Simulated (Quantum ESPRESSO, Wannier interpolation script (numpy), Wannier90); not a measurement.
# 2H SnSe2 monolayer: intrinsic spin Hall effect, part 3 of 3

How well does 2H SnSe2 monolayer turn a charge current into a spin current?

Quantum ESPRESSO and Wannier90; PBE, plane waves, spinors with spin–orbit coupling; Wannier interpolation.

So far. Step 3 (Relaxation): Over 10 geometries the lattice constant goes from 3.555 to 3.713 Å and the thickness between the outer atoms from 3.57 to 3.48 Å; the total force ends at 4.0e-4 eV/Å. Step 4 (Self-consistent run): The run, held to time reversal, converged; its Fermi energy lies at 0.29 eV on this program's zero.

### 10. Sums over the zone

Level of this step: Wannier interpolation of PBE plane-wave DFT on spinors with spin-orbit coupling, PseudoDojo norm-conserving fully relativistic potentials; rigid bands, intrinsic parts (Wannier interpolation script (numpy)).

Now the model is summed over the zone. Several meshes show the convergence; the finer ones use the symmetry of the state to skip equivalent points.

A script takes Wannier90's subspace and gauge as they are, with no iterations of its own, and reads the exact spin matrices. Pairs of states closer than 0.02 eV are damped in the spin and orbital sums (the key broadening serves the optics alone). Meshes are rounded to multiples of the Wannier mesh, and the results are averaged over the point group, which imposes its zeros and equalities. The cell holds 16.4 Å along the normal, vacuum included. Logs give S/cm of that cell; tables and results give the sheet's conductance, and components with a current or field along the normal have no meaning.

Contents of berry.in:

```
seed = w
model = wannier90
reduce_mesh = true
fermi_energy = 0.29003
temperature = 300
threads = 4
electrons = 16
meshes = 52 52 1  108 108 1  164 164 1
outer_window = -13.99 17.67
frozen_window = -13.99 3.29
broadening = 0.05
plane = -0.5 -0.5 -0.0  1 0 0  0 1 0
plane_points = 61
node_window = 0.2
node_mesh = 14
filled_bands = 16
```

Run with:

```
> python berry.py berry.in
```

The program printed:

```text
Wannier interpolation of Berry-phase quantities

 bands 81, functions 24, k-points 16 (4 4 1), neighbours 8
 states in the outer window: 64 to 80; frozen: 18 to 20
 subspace: Omega_I = 29.0549 A^2 [...]; least singular value of the projections 5.15e-01; [...]; share on the trial orbitals 0.9434
 total spread 43.8620 A^2
   n      centre (A)                     spread (A^2)
   1    0.0000    0.0000    8.1750     1.8499
   2    0.0000    0.0000    8.1750     1.8499
   3    0.0000    0.0000    8.1750     2.1842
   4    0.0000    0.0000    8.1750     2.1842
   5    0.0000    0.2306    8.1750     2.6549
   6    0.0000    0.2306    8.1750     2.6549
[...]
sums are averaged over 24 operations of the point group (12 with time reversal)
 Fermi level of the model for 16 electrons at 300 K: 0.2972 eV (+7 meV from the typed one)
 model ready after 1 s

 anomalous Hall conductivity at the Fermi level (S/cm)
   mesh            T = 0: yz          zx          xy    |  T: yz          zx          xy       seconds   points summed
   52   52    1          0.0         0.0         0.0  |         0.0         0.0         0.0       0.8      2704
  108  108    1          0.0         0.0         0.0  |         0.0         0.0         0.0       0.4      1200
  164  164    1          0.0         0.0         0.0  |         0.0         0.0         0.0       0.7      2576
 mesh 52 52 1: spin Hall z:xy x:yz y:zx      90.6       3.3       2.1; orbital     -84.8    -272.9    -240.6; Nernst   0.000   0.000   0.000
 mesh 108 108 1: spin Hall z:xy x:yz y:zx      90.5       3.4       2.2; orbital     -83.9    -272.7    -239.2; Nernst   0.000   0.000   0.000
 mesh 164 164 1: spin Hall z:xy x:yz y:zx      90.7       3.4       2.2; orbital     -83.8    -272.8    -239.2; Nernst   0.000   0.000   0.000
 largest part removed by the averaging on the shifted mesh 52 52 1 (noise of model and mesh): ahc 0, shc 0, ohc 1

 at the Fermi level, T = 300 K: states below 16.000, density of states 1.120 /eV a cell
[...]
plasma energies xx yy zz (eV):    1.126    1.126    0.000
[...]
spin Hall conductivity ((hbar/e) S/cm); rows current, columns field
   x         0.0        0.0        0.0
             0.0        0.0        3.4
             0.0       -2.2        0.0
   y         0.0        0.0       -3.4
             0.0        0.0        0.0
             2.2        0.0        0.0
   z         0.0       90.7        0.0
           -90.7        0.0        0.0
             0.0        0.0        0.0
 orbital (atom-centred) Hall conductivity ((hbar/e) S/cm); rows current, columns field
   x         0.0        0.0        0.0
             0.0        0.0     -272.8
             0.0      239.2        0.0
   y         0.0        0.0      272.8
             0.0        0.0        0.0
          -239.2        0.0        0.0
   z         0.0      -83.8        0.0
            83.8        0.0        0.0
             0.0        0.0        0.0
[...]
curvature map on 61 x 61 points: largest |Omega| x y z (A^2)        0.0        0.0       23.7

 touching points of neighbouring bands within 0.2 eV: 7 found (0 s; the search isn't exhaustive)
    k (fractional)              lower band  E-EF (eV)  Chern number
  -0.0008   0.0008   0.0000       13      -0.176 line or unresolved
   0.0000   0.0000   0.0000       15       0.172 line or unresolved
   0.4635   0.0005   0.0000       17      -0.049 line or unresolved
   0.0071  -0.0071   0.0000       15       0.170 line or unresolved
  -0.4072   0.4076   0.0000       17       0.120 line or unresolved
  -0.4645   0.4650   0.0000       17      -0.051 line or unresolved
   0.3930  -0.3931   0.0000       17       0.185 line or unresolved

 hybrid Wannier centres of the lowest 16 bands of the model
   normal  place   least direct gap (eV)   Z2
   b3      0.0          0.475                  0

 done after 4 s
```

It took 4.8 s on 4 threads of Arm Neoverse V2, shared host; peak memory 0.13 GiB; 10 s of CPU time.

The model follows the run's bands within 1.5 eV of the Fermi energy to 13 meV r.m.s. and 47 meV at worst, inside the 50 and 400 meV that were set as limits.

On the meshes from coarse to fine the spin Hall component z:xy at 300 K reads 0.382, 0.382 and 0.383 (hbar/e) e²/h. The last step changes it by under 1 %, so at the Fermi energy the sum has settled for this model.

Table of hybrid Wannier centre by k along the second vector; 7 of 16 lines; values in fraction of the first vector:

```
k along the second vector      1      2      3      4      5      6      7
                      0.0  0.144  0.144  0.272  0.272  0.275  0.275  0.332
                      0.1  0.125   0.13  0.261  0.267  0.276  0.276  0.332
                      0.2  0.126  0.129  0.247  0.256  0.261  0.261  0.333
                      0.3  0.136  0.138  0.224  0.232   0.26  0.262  0.333
                      0.4  0.148   0.15  0.199  0.207  0.267  0.268  0.333
                      0.5  0.157  0.157  0.188  0.188  0.272  0.272  0.332
                      0.6  0.148   0.15  0.199  0.207  0.267  0.268  0.333
                      0.7  0.136  0.138  0.224  0.232   0.26  0.262  0.333
                      0.8  0.126  0.129  0.247  0.256  0.261  0.261  0.333
                      0.9  0.125   0.13  0.261  0.267  0.276  0.276  0.332
                      1.0  0.144  0.144  0.272  0.272  0.275  0.275  0.332
```

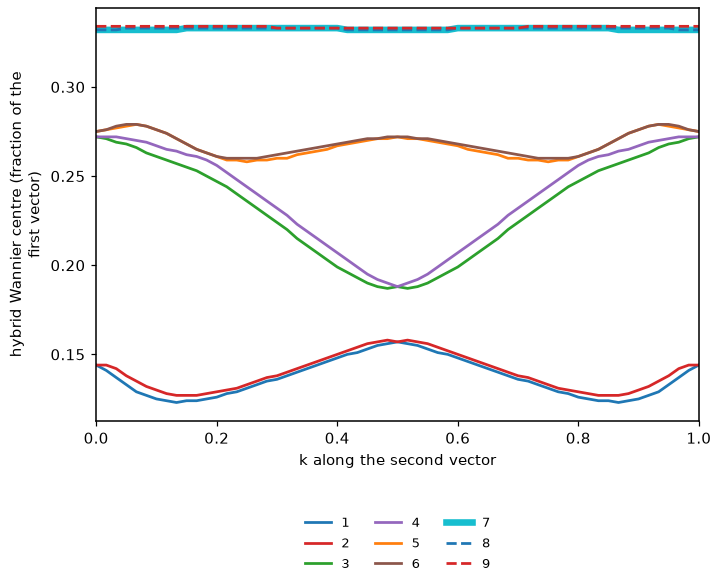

Hybrid Wannier centre against k along the second vector.

The flow of the hybrid Wannier centres of the lowest 16 bands gives Z₂ = 0; the Fermi energy cuts bands, so no quantised response follows.

T = 300 K, mesh [164, 164, 1]. Spin Hall conductivity, z:xy against shift of the Fermi energy, zero at the neutral filling:

```
shift of the Fermi energy (eV)  spin Hall conductivity, z:xy ((hbar/e) e²/h)
                          -1.4                                         0.417
                          -1.2                                         0.379
                          -1.0                                         0.788
                          -0.8                                         0.614
                          -0.6                                         0.435
                          -0.4                                         0.584
                          -0.2                                         0.742
                           0.0                                         0.383
                           0.2                                         0.041
                           0.4                                         0.054
                           0.6                                        0.0510
                           0.8                                         0.093
                           1.0                                         0.126
                           1.2                                         0.118
                           1.4                                         0.102
```

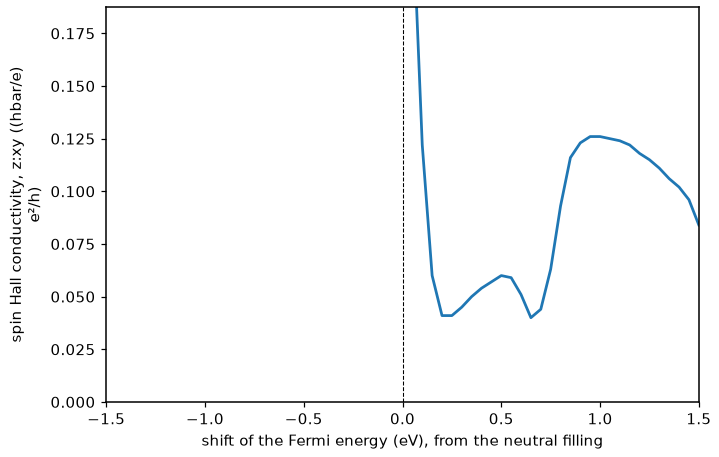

Spin Hall conductivity, z:xy, plotted against shift of the Fermi energy.

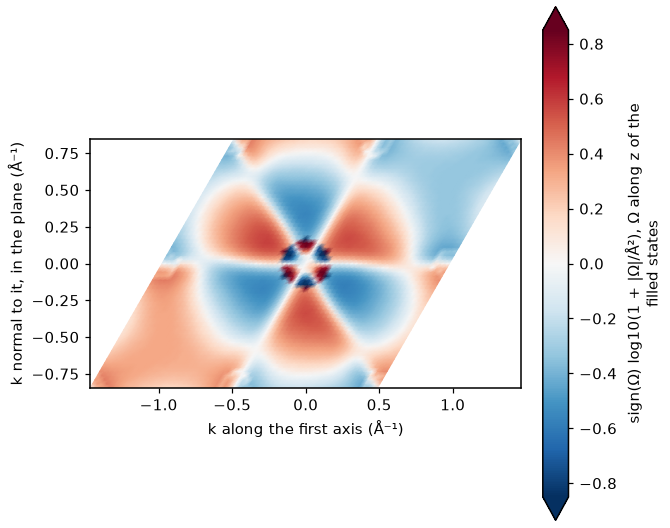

Sign(Ω) log10(1 + |Ω|/Å²), Ω along z of the filled states over k along [1.0, 0.0, 0.0] and k along [0.0, 1.0, 0.0].

### 11. A check by hand

The log gives 90.7 (ħ/e) × S/cm for a cell 16.35 Å high. A sheet's conductance is that value times the height: 90.7 S/cm × 16.35×10⁻⁸ cm = 1.483×10⁻⁵ S. One quantum is e²/h = 3.874×10⁻⁵ S, so the sheet carries 0.383 (ħ/e) × e²/h, whatever the vacuum.

### 12. What came out

```json
{"spin Hall conductivity z:xy (spin:current,field) at 300 K": "0.383 (hbar/e) e²/h", "Wannier functions": "24, miss along the path 13 meV r.m.s. near the Fermi energy", "Z₂ index of the sheet": "0"}
```

The spin Hall conductivity z:xy is 0.383 (hbar/e) e²/h. Within ±1.0 eV this spin Hall component is largest in size, about 0.85, with the Fermi energy shifted by -0.95 eV; away from zero shift the mesh wasn't checked. The flow of the hybrid Wannier centres of the lowest 16 bands gives Z₂ = 0; the Fermi energy cuts bands, so no quantised response follows. The curvature on the map reaches about 24 Å². Only the intrinsic part is computed; wherever there are carriers, scattering adds side-jump and skew parts of either sign.

[Logs and program files are shortened in this print: banners, set-up blocks, solver, clock and traceback lines can be left out without a mark of their own.]

[Logs are printed without paths, hosts, clocks, repeated set-up lines and the standing remarks that a program may print on its own settings, such as how far it seeks lower states.]

[Hosts, paths, dates, database ids (printed as entryN), source tags and the programs' standing remarks are cut or masked in the printed files.]

[Where a cell is said to come from a database of computed structures, the database is the Materials Project.]

[Lattice constants of own cells that a recipe calls measured were typed without a cited source.]

[This study's Quantum ESPRESSO runs used version 7.5.]
